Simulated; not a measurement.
# Phonons of Re-W-Re stack of (111) layers, part 2 of 2

Question: is the lattice of Re-W-Re stack of (111) layers stable, and if so, what are its coupling constant and resistivity?

DFT PBE, scalar-relativistic, plane waves, PAW.

So far: Set-up; Rough relaxation; Relaxation.

### Step 4. Tight relaxation

Phonons are second derivatives about the minimum, so the remaining forces must be small: the thresholds are tightened.

Contents of input.yaml:

```yaml
crystal:
  lattice:
    - [2.7397311087, 0.0, 0.0]
    - [-1.3698655543, 2.3726767396, 0.0]
    - [0.0, 0.0, 32.9945363865]
  atoms:
    - { symbol: Re, position: [0.0, 0.0, 0.168006251] }
    - { symbol: W, position: [0.3333333333, 0.6666666667, 0.2363614057] }
    - { symbol: Re, position: [0.6666666667, 0.3333333333, 0.3047165604] }
  periodic: [true, true, false]
kpoints:
  mp_grid: { grid: [12, 12, 1] }
hamiltonian:
  xc: pbe
scf:
  occupations: { method: methfessel_paxton, width: 0.2 }
output:
  forces: true
  stress: true
  eigenvalues: true
  write_density: true
  write_potential: true
  elf: true
  volumetric_format: npy
relax:
  adjacent_minimum: "off"
  f_tol: 0.001
  max_steps: 60
  cell: { stress_2d_tol: 0.002 }
```

Started as:

```bash
> dft run input.yaml --threads 4 --pin off --max-ram 16384MiB --backend cpu --events-out ev --progress --plain --runs-dir out
```

Numbers of over 12 decimals in the logs are rounded to 6 here.

The log of the run:

```text
[the first part of the log is left out]
  E_vxc        = -842.489812  (∫ρ·V_xc dr)
  E_paw        = -25881.441214  (= ΣΔE_a)
  E_vpaw       = -412.993008  (= ΣTr[D̂ρ^β])
  E_aug_tail   = -0.000228  (compensation charges beyond the density's cutoff)
  E_ewald      = 76664.884535
  E_smearing   = 0.003933  (= −TS)
  E_closure    = 0.000000  (closes the sum)
  Σ components = -32118.211836   (vs F -32118.211836, Δ=0.00e0)
[...]
--- 2D stress c σ (N/m, compression-positive) ---
       -0.000015      -0.000000       0.000000
       -0.000000      -0.000015      -0.000000
        0.000000      -0.000000      -0.000000
  P = ½ c Tr σ = -0.0000 N/m
--- Band table (eV; the first three rows and the last of 19) ---
[...]
--- Relaxed structure (5 steps of the walk, 5 accepted, 1 SCFs on fresh bases) ---
[...]
cell:  # Å, volume = 214.4293 Å³
    - [2.739402, -2.8864018146249588e-11, 0]
    - [-1.369701, 2.372392, 0]
    - [0, 0, 32.9945363865]
  atoms:
    - { symbol: Re, position: [0, 0, 0.167986] }
    - { symbol: W, position: [0.333333, 0.666667, 0.236361] }
    - { symbol: Re, position: [0.666667, 0.333333, 0.304737] }
```

Elapsed: 11 s, on 4 threads of Arm Neoverse V2, shared host; peak memory 0.58 GiB.

Little changed from the start: no atom moved by 0.005 Å and no cell edge by 0.1 %.

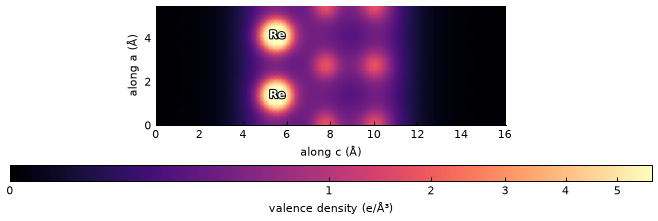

Valence density in the ca plane at fractional y = 0.000, with atoms of Re within 0.2 Å of it. It is the smooth field of the valence electrons, not physical close to the nuclei. The map starts off the cell's origin, so that atoms lie inside it. The colour scale is stretched toward low values. The far vacuum is left out of the map.

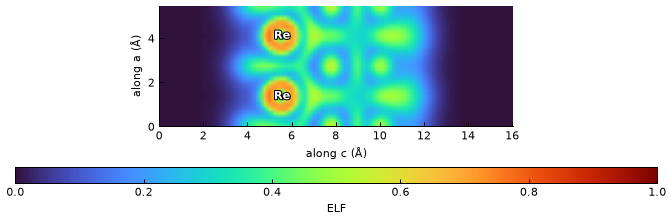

ELF in the ca plane at fractional y = 0.000, with atoms of Re within 0.2 Å of it. It is the smooth field of the valence electrons, not physical close to the nuclei. The map starts off the cell's origin, so that atoms lie inside it. The far vacuum is left out of the map.

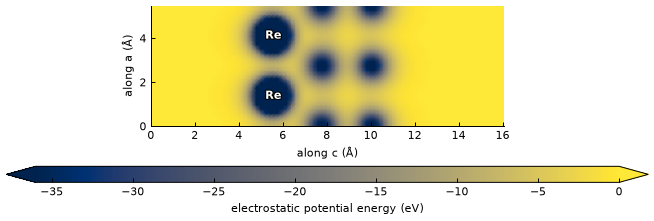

Electrostatic potential energy in the ca plane at fractional y = 0.000, with atoms of Re within 0.2 Å of it. With pseudopotentials it is smooth inside the atoms' cores, unlike the true potential. The map starts off the cell's origin, so that atoms lie inside it. The far vacuum is left out of the map.

### Step 5. Lattice stability: q 2×2×1, k 6×6×1

Before any scattering is computed, the phonons show whether the structure is a minimum.

Contents of input.yaml:

```yaml
crystal:
  lattice:
    - [2.7394020419, 0.0, 0.0]
    - [-1.3697010209, 2.3723917595, 0.0]
    - [0.0, 0.0, 32.9945363865]
  atoms:
    - { symbol: Re, position: [0.0, 0.0, 0.1679862305] }
    - { symbol: W, position: [0.3333333333, 0.6666666667, 0.2363614057] }
    - { symbol: Re, position: [0.6666666667, 0.3333333333, 0.3047365809] }
  periodic: [true, true, false]
kpoints:
  mp_grid: { grid: [6, 6, 1] }
hamiltonian:
  xc: pbe
scf:
  occupations: { method: methfessel_paxton, width: 0.2 }
output:
  eigenvalues: true
phonons:
  method: dfpt
  qmesh: [2, 2, 1]
  temperatures: { t_max: 1000, t_step: 50 }
  qpath:
    path:
      - [0.0, 0.0, 0.0]
      - [0.5, 0.0, 0.0]
      - [0.33333333, 0.33333333, 0.0]
      - [0.0, 0.0, 0.0]
    npoints: 10
```

The log of the run:

```text
Warning: crystal.symmetry: narrowed to the stabiliser of the run's FFT grids — unitary ops 12 → 6. A phonons.method: dfpt run fills in the rows of the dynamical matrix that it does not solve by its symmetry operations, which is exact only for operations that map its FFT grids onto themselves: filled in by any other, the frequencies could depend on the order in which like atoms are typed, or, by more than the grids' own error, on where the crystal sits among the grids' points. Excluded: 6 operations. The run can therefore solve more perturbations, solve them on more k-points, or both, and cost more. [rest of the remark cut]
[...]
Crystal: 3 atoms, lattice volume = 214.429 Å³
Basis set: ecut = 420 eV, 4209 PW (Γ), exchange–correlation on 40×40×450 points (8 copies of the dense FFT grid, shifted against one another)
Bands: 27, of which v1, the nominal top of the filled ones, is band 22 counted from 1 (21 counted from 0)
Symmetry: 12 space group operations
k-points: 7 of 36 (irreducible under 6 space group operations, time reversal used)
[...]
SCF iter   1: F=—  HF=-32118.091337 eV  |F-HF|=—  |Δ(HF+E_count)|=         —  Δρ=5.28e-3  dr2=1.01e-1  ethr=1.77e-3  ⟨swp⟩=12.3  Hψ=1342  notcnv=0
[...]
SCF iter  11: F=-32118.082643 eV  HF=-32118.082643 eV  |F-HF|=1.31e-10  |Δ(HF+E_count)|=   1.59e-9  S|Δr|=    0.00e0  Δρ=4.54e-8  dr2=7.33e-12  ethr=1.00e-12  ⟨swp⟩=19.0  Hψ=1878  notcnv=0
SCF 1 converged in 11 iterations: F = -32118.082643 eV  dr2 = 7.33e-12
[...]
phonons: the bands overlap, so this run is a metal and interpolates without the dipole-dipole term. If the crystal is really an insulator or semiconductor, its LO-TO splitting is missing
NSCF: frozen V_eff on 7 k-points
[...]
DFPT response loops at q = (0, 0, 0) (fractional): preconditioner auto → none (partly filled bands, converged f_vac=0.729); β = 0.50; Broyden in place of MSR1
[...]
SCF converged after 11 iterations
Stability not checked: this state was not tested for a lower state beside it, because cold or Methfessel-Paxton smearing, or corrected tetrahedra, fill the levels in a way that the test cannot read (fill_not_monotonic; see scf.lower_state_search)
Free energy (F): -32118.082643 eV
[...]
Internal energy: -32118.091329 eV  (E = F + TS)
E sigma→0 (E₀):  -32118.084814 eV
Entropy (-TS):   0.008687 eV (2.896 meV/atom)
Fermi energy:    -5.226013 eV
[...]
--- Band table (eV; the first three rows and the last of 7) ---
  k-point 0: bands = [... 18 lower, -6.2751, -5.9459, -5.9459, -5.8603, -5.8603, -5.6519, -4.5076, -3.0486, ... 1 higher]
  k-point 1: bands = [... 18 lower, -6.5108, -6.4036, -5.9514, -5.3855, -5.2371, -5.1295, -4.9340, -3.7693, ... 1 higher]
  k-point 2: bands = [... 18 lower, -6.4673, -5.9614, -5.5393, -5.4177, -4.0796, -3.3895, -3.1129, -2.5605, ... 1 higher]
  k-point 6: bands = [... 18 lower, -6.5718, -6.5546, -6.5347, -6.5347, -3.9903, -3.9903, -2.3965, -2.3965, ... 1 higher]
--- Phonons (Γ-DFPT): 6 representative perturbations + reference (Σ response iterations 30) ---
  ASR residual: 1.464e-4 → 0.000e0 eV/Å²; symmetrization residual: 5.369e-5 eV/Å²
  The last average, over the group as it would stand without the narrowing to the FFT grids, took up to 5.087e-6 eV/Å² of the zone centre's force constants
  ASR residual per site (eV/Å²): 8.36e-5 1.46e-4 7.35e-5
  Γ frequencies (cm⁻¹): -61.78 -61.78 0.00 0.00 0.00 39.52 39.52 73.76 211.59
--- Phonons (arbitrary-q DFPT): 2 irreducible q on the 2×2×1 mesh ---
  q = [0.0000, 0.0000, 0.0000] (star 1, of the zone-centre solve; hermiticity 5.30e-6, symmetrization 1.52e-11, taken by the last average 2.51e-7): -61.78 -61.78 -0.00 0.00 0.00 39.52 39.52 73.76 211.59
  q = [0.0000, -0.5000, 0.0000] (star 3, 9 solved perturbations on 13 of 36 k-point pairs; hermiticity 3.39e-6, symmetrization 1.22e-6, taken by the last average 5.81e-7): -32.88 -20.15 45.09 66.25 104.52 134.38 191.35 192.94 249.10
  sum rule: each row above includes the acoustic sum rule's correction from the zone centre's row sums; it moved no ω² by more than (0.47 cm⁻¹)²
  mesh force constants: q→R imaginary residual 2.07e-17; ASR residual 1.464e-4 → 0.000e0 eV/Å²; symmetrization residual 1.421e-14 eV/Å²
  interpolated dispersion: 31 rows × 9 modes
  density of states and harmonic sums: on the 26×26×1 q-mesh, interpolated from the force constants of a 2×2×1 supercell (no non-analytic term)
  largest difference from the sums on the solved wave vectors: F 3.08e-1 eV, S 4.34e-4 and C_V 1.26e-4 eV/K
  zero-point energy: 0.057491 eV/cell   skipped modes (ω ≤ 0): 99, of them read as no rigid motion or as one in doubt: 96 (1.281e0 modes/cell left out, lowest -61.78 cm⁻¹)   left out of the sums: 1.43e-1 of the cell's modes: C_V's classical limit lies that fraction below 3 k_B per atom; for a crystal, a wire or a layer, F and S can be off by more, and a phonons.interpolated_qmesh denser along its periods is the remedy for the sampling
```

It took 34 s on 4 threads; peak memory 0.85 GiB; 2.1 min of CPU time.

Numbers from this step:

```
share of imaginary modes in the plain interpolation between solved wavevectors : 0.1411
highest frequency, solved or plainly interpolated                              : 249.1 cm⁻¹
```

Solved on the 2×2×1 mesh alone; all other wavevectors are interpolated. The phonon branches at the labelled points (cm⁻¹):

| point | branch 1 | branch 2 | branch 3 | branch 4 | branch 5 | branch 6 | branch 7 | branch 8 | branch 9 |
| --- | --- | --- | --- | --- | --- | --- | --- | --- | --- |
| Γ | -62 | -62 | 0 | 0 | 0 | 40 | 40 | 74 | 212 |
| M | -33 | -20 | 45 | 66 | 104 | 134 | 191 | 193 | 249 |
| K | 73 | 73 | 91 | 143 | 143 | 147 | 148 | 202 | 202 |
| Γ | -62 | -62 | 0 | 0 | 0 | 40 | 40 | 74 | 212 |

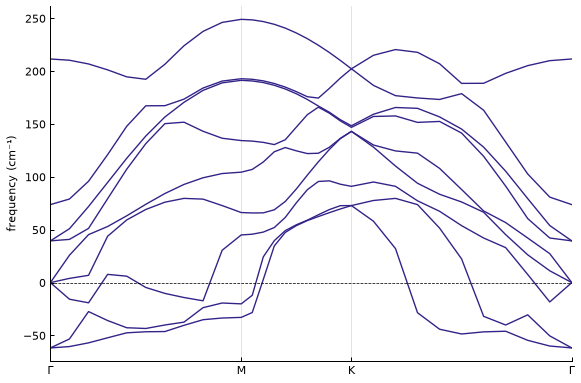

Phonon branches along the path.

Among the solved wavevectors the lowest mode, translations apart, is -61.8 cm⁻¹, imaginary.

### Step 6. Lattice stability: q 3×3×1, k 9×9×1

An imaginary mode on so few k-points may come from the sampling, so the phonons are repeated with another q and k mesh.

input.yaml, as its differences from that of step 5:

```diff
@@ -11,3 +11,3 @@
 kpoints:
-  mp_grid: { grid: [6, 6, 1] }
+  mp_grid: { grid: [9, 9, 1] }
 hamiltonian:
@@ -20,3 +20,3 @@
   method: dfpt
-  qmesh: [2, 2, 1]
+  qmesh: [3, 3, 1]
   temperatures: { t_max: 1000, t_step: 50 }
```

The log of the run:

```text
[...]
Crystal: 3 atoms, lattice volume = 214.429 Å³
Basis set: ecut = 420 eV, 4209 PW (Γ), exchange–correlation on 40×40×450 points (8 copies of the dense FFT grid, shifted against one another)
Bands: 27, of which v1, the nominal top of the filled ones, is band 22 counted from 1 (21 counted from 0)
Symmetry: 12 space group operations
k-points: 12 of 81 (irreducible under 6 space group operations, time reversal used)
[...]
SCF iter   1: F=—  HF=-32118.209685 eV  |F-HF|=—  |Δ(HF+E_count)|=         —  Δρ=5.03e-3  dr2=2.09e-1  ethr=1.77e-3  ⟨swp⟩=11.7  Hψ=2316  notcnv=0
[...]
SCF iter  11: F=-32118.200391 eV  HF=-32118.200391 eV  |F-HF|=8.37e-11  |Δ(HF+E_count)|=   2.30e-9  S|Δr|=    0.00e0  Δρ=1.39e-8  dr2=7.83e-13  ethr=1.00e-12  ⟨swp⟩=17.4  Hψ=2697  notcnv=0
SCF 1 converged in 11 iterations: F = -32118.200391 eV  dr2 = 7.83e-13
[...]
SCF converged after 11 iterations
[...]
Free energy (F): -32118.200391 eV
[...]
Internal energy: -32118.198019 eV  (E = F + TS)
E sigma→0 (E₀):  -32118.199798 eV
Entropy (-TS):   -0.002372 eV (-0.791 meV/atom)
Fermi energy:    -5.025482 eV
[...]
--- Band table (eV; the first three rows and the last of 12) ---
  k-point 0: bands = [... 18 lower, -6.2843, -5.9797, -5.9797, -5.7954, -5.7954, -5.6658, -4.5108, -3.0346, ... 1 higher]
  k-point 1: bands = [... 18 lower, -6.2125, -6.0787, -6.0255, -5.8551, -5.5283, -5.4317, -4.9974, -3.5317, ... 1 higher]
  k-point 2: bands = [... 18 lower, -6.8411, -6.7114, -5.9636, -5.1261, -4.9752, -4.5368, -4.2297, -3.7722, ... 1 higher]
  k-point 11: bands = [... 18 lower, -6.6023, -6.5837, -6.5685, -6.5685, -3.9493, -3.9493, -2.3734, -2.3734, ... 1 higher]
[...]
ASR residual: 1.251e-4 → 0.000e0 eV/Å²; symmetrization residual: 1.581e-4 eV/Å²
[...]
ASR residual per site (eV/Å²): 9.18e-5 8.58e-5 1.25e-4
  Γ frequencies (cm⁻¹): 0.00 0.00 0.00 31.74 31.74 57.70 57.70 96.22 201.14
--- Phonons (arbitrary-q DFPT): 3 irreducible q on the 3×3×1 mesh ---
[...]
q = [0.3333, 0.3333, 0.0000] (star 2, 6 solved perturbations in 192 linear systems a pass and spin channel, the states on 45 of 81 k-point pairs; hermiticity 5.06e-6, symmetrization 1.50e-6, taken by the last average 6.73e-7): 73.75 92.69 92.69 123.87 123.87 157.81 158.75 197.39 197.39
[...]
interpolated dispersion: 31 rows × 9 modes
[...]
```

Run time: 1.9 min. Hardware: 4 threads; peak memory 1.1 GiB.

Numbers from this step:

```
share of imaginary modes in the plain interpolation between solved wavevectors : 0.0786
highest frequency, solved or plainly interpolated                              : 241.1 cm⁻¹
```

Solved on the 3×3×1 mesh alone; all other wavevectors are interpolated. Phonon branches along the path, in cm⁻¹:

| point | branch 1 | branch 2 | branch 3 | branch 4 | branch 5 | branch 6 | branch 7 | branch 8 | branch 9 |
| --- | --- | --- | --- | --- | --- | --- | --- | --- | --- |
| Γ | 0 | 0 | 0 | 32 | 32 | 58 | 58 | 96 | 201 |
| M | 51 | 70 | 84 | 95 | 116 | 121 | 180 | 181 | 241 |
| K | 74 | 93 | 93 | 124 | 124 | 158 | 159 | 197 | 197 |
| Γ | 0 | 0 | 0 | 32 | 32 | 58 | 58 | 96 | 201 |

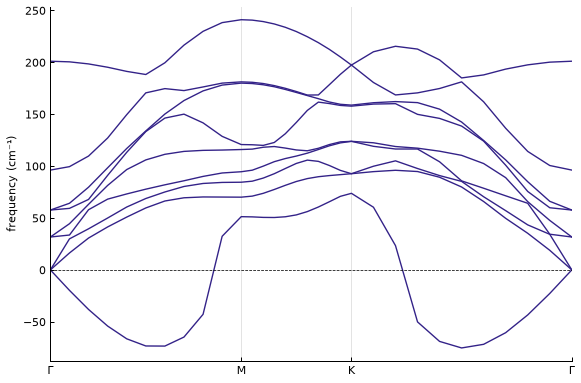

Phonon branches along the path.

Lowest modes at the softest wavevector of the mesh. The modes at q = (-0.333, 0.000, 0.000) (shares of kinetic energy by element, %) (negative means imaginary):

```
mode  frequency (cm⁻¹)  Re %  W %
   1             -68.7    46   54
   2              68.8    41   59
   3              78.8    83   17
   4              84.6    76   24
   5             113.5    91    9
   6             150.3    84   16
```

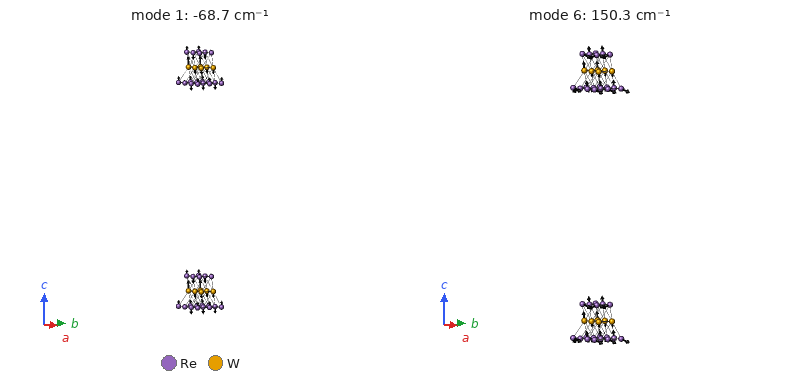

Displacement patterns of modes 1 and 6 at q = (-0.333, 0.000, 0.000); arrows are exaggerated. 3×2×2 cells are drawn. Some periodic images of atoms are drawn too.

The modes has structure finer than the step of the table below, so its rows give means over 20 cm⁻¹, whole bins alone (the curve runs from -85.1 to 258 cm⁻¹). Peaks (cm⁻¹: height): Re -72.2: 0.0168, 87.4: 0.0700, 115.4: 0.107, 147.7: 0.0393, 173.6: 0.0693; W -72.2: 0.0165, 48.6: 0.0197, 70.1: 0.0182, 98.2: 0.0184, 115.4: 0.0179, 173.6: 0.0217, 216.7: 0.0224.

Phonopy on the run's constants, 21x21x1 mesh, Gaussian sigma 2.4 cm⁻¹. The modes by wavenumber; means over each step; values in 1/cm⁻¹/cell:

```
wavenumber (cm⁻¹)       Re        W
              -60  0.00691  0.00699
              -40  0.00365  0.00392
              -20  0.00102  0.00111
                0   6.6e-4   8.5e-4
               20  0.00219  0.00263
               40  0.00592   0.0104
               60   0.0176   0.0128
               80   0.0556   0.0127
              100   0.0465   0.0153
              120   0.0524  0.00951
              140   0.0265  0.00829
              160   0.0349  0.00869
              180   0.0342   0.0139
              200  0.00449   0.0130
              220  0.00134   0.0170
              240   5.0e-4  0.00754
```

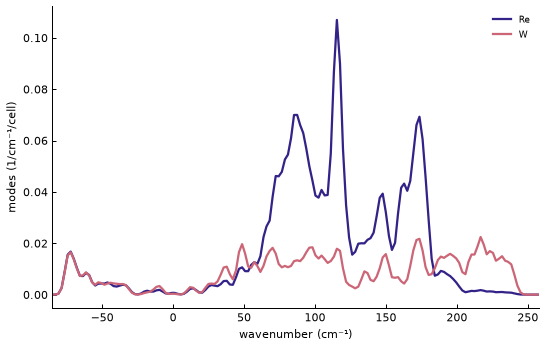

Modes against wavenumber.

No LO-TO term; unit eigenvectors of the mass-weighted matrix. The modes at Γ (shares of kinetic energy by element, %):

```
mode  frequency (cm⁻¹)  symmetry  Re %  W %
   1               0.0   unnamed    67   33
   2               0.0   unnamed    67   33
   3               0.0   unnamed    67   33
   4              31.7        Eu    33   67
   5              31.7        Eu    33   67
   6              57.7        Eg   100    0
   7              57.7        Eg   100    0
   8              96.2       A1g   100    0
   9             201.1       A2u    33   67
```

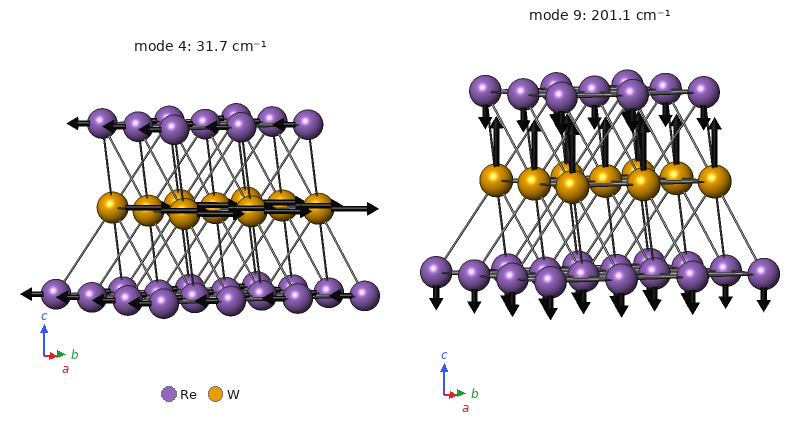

Displacement patterns of modes 4 and 9 at Γ; arrows are exaggerated. 3×3×1 cells are drawn. Some periodic images of atoms are drawn too.

Among the solved wavevectors the lowest mode, translations apart, is -68.7 cm⁻¹, imaginary.

### Step 7. Summary of results

```yaml
phonon_run_of_the_rows_without_a_label_of_their_own: PBE, q 3×3×1, k 9×9×1
softest_mode_on_the_q_mesh: -68.7 cm⁻¹ at q = (-0.333, 0, 0)
highest_frequency_solved_or_plainly_interpolated: 241 cm⁻¹
```

The lattice is dynamically unstable at this level: a mode at q = (-0.333, 0, 0) is imaginary, 68.7i cm⁻¹, so no harmonic coupling constant or resistivity is defined for this structure. These meshes are coarse, and single modes of a metal can move by tens of cm⁻¹ with the k mesh. Spin–orbit coupling, left out here, matters for Re and W. The structure was built by hand as an ordered model, and its stability against other phases was not tested.

[Logs are printed without paths, hosts, clocks, repeated set-up lines and the standing remarks that a program may print on its own settings, such as how far it seeks lower states.]

[Hosts, paths, dates, database ids (printed as entryN), source tags and the programs' standing remarks are cut or masked in the printed files.]
